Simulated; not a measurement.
**Run report: CH$_{4}$Zn, molecular dynamics (part 3 of 3)**

CH$_{4}$Zn, SMILES [CH3][ZnH]; RKS revPBE-D4/def2-SVP. It belongs to a series of runs on one base structure; here: dynamics from the last frame of an earlier run.

Geometry of the input (Å):
```
C  0.1310  -0.6042  -0.5895
Zn -0.0062  0.6063  0.9223
H  1.0447  -0.4954  -1.1463
H  -0.2406  -1.6004  -0.3395
H  -0.7989  -0.1851  -1.3965
H  -0.7905  1.7189  1.7592
```

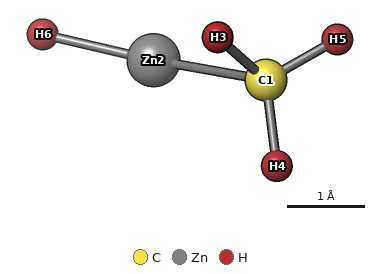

**Figure 1.** The geometry at step 100 of the log (ball-and-stick view, seen at a tilt; atoms are numbered from 1 in the order of the input).

**Trajectory as extended XYZ, continued**
```
6
Properties=species:S:1:pos:R:3:forces:R:3 step=28 time_fs=14.0 energy=-49509.72045 temperature=1096.7
C     0.1420   -0.6367   -0.6660   -2.2738   0.0173  -0.0583
Zn   -0.0121    0.6233    0.9358    0.3336  -1.4029  -2.0140
H     1.0209   -0.8600   -1.2737    0.7034   0.2727  -0.1439
H    -0.1923   -1.6816   -0.2826    0.0469   1.1983  -0.5079
H    -0.6965   -0.2207   -1.4470    1.5146  -0.9795   1.5785
H    -0.6653    1.4879    1.9113   -0.3247   0.8941   1.1456
6
Properties=species:S:1:pos:R:3:forces:R:3 step=33 time_fs=16.5 energy=-49509.72269 temperature=1101.0
C     0.1335   -0.6466   -0.6779    3.1401  -1.5235   2.5259
Zn   -0.0142    0.6248    0.9351    0.1810  -1.0432  -1.5698
H     1.0942   -0.8014   -1.3302   -1.0920   0.0811   1.4062
H    -0.2526   -1.6397   -0.2343    0.5444   0.8452  -0.7682
H    -0.5438   -0.2932   -1.3581   -2.7123   1.1457  -2.2773
H    -0.5931    1.4781    2.0225   -0.0611   0.4948   0.6832
6
Properties=species:S:1:pos:R:3:forces:R:3 step=39 time_fs=19.5 energy=-49509.84062 temperature=1329.3
C     0.1417   -0.6656   -0.6772    1.7002   1.9272   0.4418
Zn   -0.0165    0.6254    0.9323   -0.1500  -0.2736  -0.4651
H     1.1074   -0.7285   -1.2958   -0.7249  -0.4487   1.2129
H    -0.2885   -1.5423   -0.2280    0.0657  -1.4476   0.0531
H    -0.5497   -0.3004   -1.4105   -1.2159   0.5113  -0.8074
H    -0.5089    1.5004    2.2020    0.3249  -0.2686  -0.4353
6
Properties=species:S:1:pos:R:3:forces:R:3 step=44 time_fs=22.0 energy=-49509.56015 temperature=786.7
C     0.1586   -0.6738   -0.6710   -3.6591   3.4925  -0.6610
Zn   -0.0186    0.6256    0.9295   -0.2101   0.0220   0.1430
H     1.0786   -0.6940   -1.1933    1.6549  -0.6518  -0.4921
H    -0.3087   -1.5358   -0.2276    0.1127  -1.4035  -0.0116
H    -0.6565   -0.2616   -1.5300    1.7358  -0.8980   2.0321
H    -0.4200    1.5057    2.3289    0.3658  -0.5611  -1.0103
6
Properties=species:S:1:pos:R:3:forces:R:3 step=50 time_fs=25.0 energy=-49509.66769 temperature=994.8
C     0.1566   -0.6630   -0.6672   -3.5445   1.2771  -0.2371
Zn   -0.0214    0.6259    0.9263   -0.0931  -0.0334   0.4601
H     1.1555   -0.7017   -1.0980    0.4671  -0.4531  -0.1998
H    -0.3149   -1.6183   -0.2354    0.9522   0.6166  -0.6990
H    -0.6594   -0.2790   -1.5279    1.9890  -0.8565   1.8616
H    -0.2858    1.4693    2.4026    0.2294  -0.5506  -1.1858
6
Properties=species:S:1:pos:R:3:forces:R:3 step=55 time_fs=27.5 energy=-49509.88920 temperature=1423.0
C     0.1365   -0.6463   -0.6643    1.9766  -0.9514   2.0946
Zn   -0.0237    0.6260    0.9240    0.0869  -0.3184   0.3623
H     1.2567   -0.7372   -1.0360   -1.9949   0.0477   0.4731
H    -0.2647   -1.6604   -0.2816    0.7316   0.9397  -0.4059
H    -0.5446   -0.3441   -1.4168   -0.8632   0.5852  -1.6110
H    -0.1585    1.4035    2.3883    0.0630  -0.3029  -0.9131
6
Properties=species:S:1:pos:R:3:forces:R:3 step=61 time_fs=30.5 energy=-49509.94108 temperature=1523.4
C     0.1260   -0.6320   -0.6452    2.9093  -0.3124   2.4785
Zn   -0.0265    0.6257    0.9217    0.2345  -0.9225  -0.4279
H     1.2379   -0.7740   -0.9320   -1.2552   0.5392  -0.0265
H    -0.1553   -1.6509   -0.3627   -0.3710  -0.4934   0.4520
H    -0.4897   -0.3704   -1.4323   -1.4267   0.8717  -2.5677
H    -0.0014    1.3046    2.3060   -0.0909   0.3173   0.0917
6
Properties=species:S:1:pos:R:3:forces:R:3 step=66 time_fs=33.0 energy=-49509.69564 temperature=1048.7
C     0.1317   -0.6224   -0.6158   -3.0210   1.4022  -1.5014
Zn   -0.0285    0.6246    0.9193    0.1760  -1.3466  -1.1738
H     1.1497   -0.7731   -0.8476    2.2111   0.5101  -0.9868
H    -0.0825   -1.6645   -0.4070   -0.9934  -0.8422   0.5915
H    -0.5356   -0.3363   -1.6027    1.6859  -0.5768   1.9938
H     0.1248    1.2408    2.2402   -0.0587   0.8533   1.0766
6
Properties=species:S:1:pos:R:3:forces:R:3 step=72 time_fs=36.0 energy=-49509.62948 temperature=920.9
C     0.1220   -0.6042   -0.5896   -1.7990  -0.8161  -2.6434
Zn   -0.0308    0.6217    0.9152    0.1971  -0.9618  -0.5476
H     1.1884   -0.7303   -0.8145    0.7215   0.6183  -0.4458
H    -0.0661   -1.7250   -0.4180   -0.5920   1.0497   0.2217
H    -0.4754   -0.3335   -1.6688    1.5565  -0.6107   2.6272
H     0.2717    1.2278    2.2390   -0.0841   0.7206   0.7879
6
Properties=species:S:1:pos:R:3:forces:R:3 step=77 time_fs=38.5 energy=-49509.85305 temperature=1353.3
C     0.1037   -0.5923   -0.5809    2.1541  -1.8819  -0.7891
Zn   -0.0325    0.6183    0.9112    0.4946  -0.2435   0.6448
H     1.2798   -0.6572   -0.8193   -1.8000   0.3740   0.4468
H    -0.0933   -1.7209   -0.4100   -0.1629   1.3038   0.1604
H    -0.3287   -0.3681   -1.5658   -0.3328   0.2422  -0.2508
H     0.3876    1.2639    2.2890   -0.3530   0.2052  -0.2120
6
Properties=species:S:1:pos:R:3:forces:R:3 step=83 time_fs=41.5 energy=-49509.58158 temperature=827.7
C     0.0963   -0.5895   -0.5713    3.4557  -0.3188   2.1359
Zn   -0.0338    0.6140    0.9071    0.7074   0.4403   1.4368
H     1.2628   -0.5448   -0.7914   -1.4088  -0.3075   0.7533
H    -0.1406   -1.6324   -0.3853   -0.1595  -0.7598   0.3737
H    -0.1962   -0.3787   -1.5146   -1.9672   1.1580  -3.8103
H     0.4978    1.3222    2.3313   -0.6275  -0.2120  -0.8894
6
Properties=species:S:1:pos:R:3:forces:R:3 step=89 time_fs=44.5 energy=-49509.53591 temperature=739.8
C     0.1093   -0.5885   -0.5535   -2.0030   1.4249  -3.3624
Zn   -0.0343    0.6102    0.9050    0.5845   0.9237   1.6876
H     1.1499   -0.4555   -0.7066    2.2119  -0.5443   0.0846
H    -0.2016   -1.5964   -0.3320   -0.0033  -1.0359   0.0999
H    -0.2033   -0.3142   -1.6948   -0.1000  -0.4514   2.4021
H     0.5554    1.3646    2.3018   -0.6901  -0.3169  -0.9117
6
Properties=species:S:1:pos:R:3:forces:R:3 step=94 time_fs=47.0 energy=-49509.45242 temperature=578.4
C     0.1127   -0.5810   -0.5541   -2.7285  -0.0723  -3.2928
Zn   -0.0342    0.6079    0.9049    0.3787   0.9508   1.4022
H     1.1668   -0.4168   -0.6242    1.8147  -0.7321  -0.1015
H    -0.2507   -1.6277   -0.2811    0.7298   0.7796  -0.4973
H    -0.2267   -0.2797   -1.7284    0.3703  -0.7583   2.9981
H     0.5590    1.3804    2.2188   -0.5650  -0.1678  -0.5087
6
Properties=species:S:1:pos:R:3:forces:R:3 step=100 time_fs=50.0 energy=-49509.71264 temperature=1081.6
C     0.1024   -0.5720   -0.5743    1.5956  -0.7764   1.0185
Zn   -0.0335    0.6063    0.9063    0.0880   0.3432   0.2927
H     1.2942   -0.4302   -0.5350   -1.8390  -0.9273  -0.3819
H    -0.2558   -1.6126   -0.2571    0.7035   0.8085  -0.5748
H    -0.2315   -0.2914   -1.5604   -0.3827   0.1476  -0.8714
H     0.5214    1.3901    2.0859   -0.1654   0.4045   0.5169
6
Properties=species:S:1:pos:R:3:forces:R:3 step=105 time_fs=52.5 energy=-49509.43725 temperature=548.5
C     0.1010   -0.5686   -0.5864    3.7179  -0.5961   4.5881
Zn   -0.0328    0.6053    0.9078   -0.1605  -0.1679  -0.5080
H     1.3045   -0.4994   -0.4851   -2.0714  -0.4654  -0.8235
H    -0.2169   -1.5540   -0.2722   -0.1238  -0.9618  -0.0319
H    -0.2633   -0.2906   -1.4712   -1.4975   1.2817  -4.4739
H     0.4774    1.4226    2.0046    0.1354   0.9095   1.2493
6
Properties=species:S:1:pos:R:3:forces:R:3 step=111 time_fs=55.5 energy=-49509.68555 temperature=1029.2
C     0.1179   -0.5660   -0.5794   -2.1609   1.0168  -1.6357
Zn   -0.0322    0.6040    0.9092    0.0032   0.3073   0.0091
H     1.1846   -0.6159   -0.4893    1.6376   0.0796  -0.9424
H    -0.1829   -1.5580   -0.2941   -0.7361  -1.1811  -0.0086
H    -0.3748   -0.2231   -1.6108    1.3446  -0.7492   1.8310
H     0.4317    1.5278    1.9973   -0.0883   0.5267   0.7466
6
Properties=species:S:1:pos:R:3:forces:R:3 step=116 time_fs=58.0 energy=-49509.57760 temperature=820.5
C     0.1237   -0.5597   -0.5788   -3.6966  -0.8876  -1.8682
Zn   -0.0317    0.6033    0.9104    0.3431   1.0511   0.7934
H     1.1646   -0.7127   -0.5546    2.4257   0.1274  -0.9104
H    -0.1971   -1.6307   -0.3137   -0.3258   0.9707  -0.4440
H    -0.4007   -0.2011   -1.6520    1.6420  -0.9929   2.5490
H     0.3887    1.6503    2.0416   -0.3884  -0.2687  -0.1198
6
Properties=species:S:1:pos:R:3:forces:R:3 step=122 time_fs=61.0 energy=-49509.80929 temperature=1268.7
C     0.1117   -0.5590   -0.5889    2.0078  -3.1294   0.8672
Zn   -0.0306    0.6036    0.9127    0.5707   1.4501   1.1343
H     1.2785   -0.8097   -0.6977   -1.8446   0.8609  -0.1417
H    -0.2392   -1.6483   -0.3684   -0.0376   1.3776  -0.2620
H    -0.3170   -0.2431   -1.5272   -0.2336   0.3077  -0.9270
H     0.3074    1.7749    2.0848   -0.4628  -0.8668  -0.6708
6
Properties=species:S:1:pos:R:3:forces:R:3 step=127 time_fs=63.5 energy=-49509.62828 temperature=918.0
C     0.1101   -0.5741   -0.5931    4.2002  -2.3800   2.7656
Zn   -0.0292    0.6053    0.9157    0.5483   1.3869   0.9425
H     1.2824   -0.8401   -0.8298   -2.1871   0.8166   0.6155
H    -0.2807   -1.5828   -0.4306   -0.4501  -0.4956   0.2526
H    -0.2566   -0.2599   -1.4756   -1.7443   1.6532  -3.8481
H     0.2099    1.8253    2.0801   -0.3670  -0.9812  -0.7281
6
Properties=species:S:1:pos:R:3:forces:R:3 step=133 time_fs=66.5 energy=-49509.93275 temperature=1507.5
C     0.1313   -0.6041   -0.5870   -0.7059   1.5077  -2.4462
Zn   -0.0268    0.6090    0.9204    0.3626   0.8712   0.2812
H     1.1399   -0.8199   -0.9435    0.9241  -0.1851   0.3657
H    -0.3696   -1.5472   -0.4871   -0.6216  -1.2233   0.2921
H    -0.2862   -0.1835   -1.6246    0.2320  -0.3124   1.8856
H     0.0650    1.8114    2.0200   -0.1912  -0.6580  -0.3785
6
Properties=species:S:1:pos:R:3:forces:R:3 step=138 time_fs=69.0 energy=-49509.63069 temperature=923.1
C     0.1467   -0.6234   -0.5917   -4.5415   0.8967  -1.8446
Zn   -0.0244    0.6130    0.9247    0.2528  -0.0755  -0.6570
H     1.0689   -0.8112   -1.0174    3.1087  -0.9532  -0.4944
H    -0.4766   -1.5861   -0.5154    0.8020   0.7904   0.0277
H    -0.3098   -0.1260   -1.6661    0.4768  -0.7282   2.6600
H    -0.0692    1.7571    1.9453   -0.0988   0.0698   0.3083
6
Properties=species:S:1:pos:R:3:forces:R:3 step=144 time_fs=72.0 energy=-49509.86544 temperature=1377.2
C     0.1409   -0.6413   -0.6108   -0.2428  -0.3719  -1.5861
Zn   -0.0213    0.6176    0.9289    0.3251  -1.2030  -1.5219
H     1.1663   -0.8627   -1.1171   -1.0417  -0.1948   1.2714
H    -0.5451   -1.5799   -0.5455    1.2263   0.9097   0.0539
H    -0.3047   -0.1089   -1.5216   -0.1006  -0.0201   0.7786
H    -0.2394    1.7022    1.8838   -0.1663   0.8801   1.0041
6
Properties=species:S:1:pos:R:3:forces:R:3 step=149 time_fs=74.5 energy=-49509.68640 temperature=1030.8
C     0.1333   -0.6580   -0.6339    3.5788  -1.1375   1.7028
Zn   -0.0183    0.6203    0.9310    0.2229  -1.1115  -1.1766
H     1.2090   -0.9230   -1.1316   -2.1330   0.2894   1.3878
H    -0.5293   -1.5223   -0.5665    0.0259  -0.8061   0.2675
H    -0.3119   -0.0882   -1.3554   -1.6271   2.2390  -2.8072
H    -0.3908    1.7064    1.8914   -0.0675   0.5268   0.6257
6
Properties=species:S:1:pos:R:3:forces:R:3 step=155 time_fs=77.5 energy=-49509.87553 temperature=1396.5
C     0.1434   -0.6812   -0.6541   -0.4538   2.7489   0.6249
Zn   -0.0146    0.6223    0.9322   -0.2488  -0.4642  -0.3331
H     1.1150   -0.9752   -1.0524    0.4401   0.0671  -0.2383
H    -0.5142   -1.5178   -0.5708   -0.8014  -1.2550   0.3045
H    -0.4126    0.0656   -1.3190    0.6947  -0.7386  -0.1075
H    -0.5744    1.7465    1.9438    0.3692  -0.3583  -0.2504
6
Properties=species:S:1:pos:R:3:forces:R:3 step=160 time_fs=80.0 energy=-49509.37778 temperature=433.9
C     0.1505   -0.6882   -0.6657   -5.3123   2.9453   1.3950
Zn   -0.0117    0.6234    0.9328   -0.5950  -0.2071   0.0119
H     1.0603   -1.0170   -0.9959    3.1179  -0.5852  -1.5002
H    -0.5433   -1.5859   -0.5557    0.4064   0.8275   0.0321
H    -0.4706    0.1707   -1.3216    1.7104  -2.2628   0.6839
H    -0.7051    1.7614    1.9759    0.6727  -0.7176  -0.6227
6
Properties=species:S:1:pos:R:3:forces:R:3 step=166 time_fs=83.0 energy=-49509.54929 temperature=765.7
C     0.1313   -0.6799   -0.6720   -0.0391  -0.2083   0.7696
Zn   -0.0089    0.6245    0.9335   -0.7880  -0.2124   0.1260
H     1.1670   -1.0878   -1.0187   -1.4657   1.0874   0.1491
H    -0.5506   -1.6089   -0.5348    0.6381   1.3002  -0.0933
H    -0.4159    0.1311   -1.2809    0.8400  -1.2761  -0.3212
H    -0.8092    1.7247    1.9670    0.8146  -0.6908  -0.6302
```

**Key numbers**

```csv
quantity,value
outcome,finished
mean temperature over the second half,989 K
trajectory,"166 steps, 83 fs"
ensemble,nve_milne
temperature in the input,700.0 K
time step,0.5 fs
potential energy (last step),−49509.5493 eV
mean-field energy (last step),−49509.3263 eV
largest force (length of the vector) (last step),1.831 eV/Å
hardware,"1 thread of Arm Neoverse V2, 24 GiB of memory available, shared host"
wall time,3.7 min
peak memory,0.11 GiB
```

**Remarks**

So short a trajectory is not equilibrated.
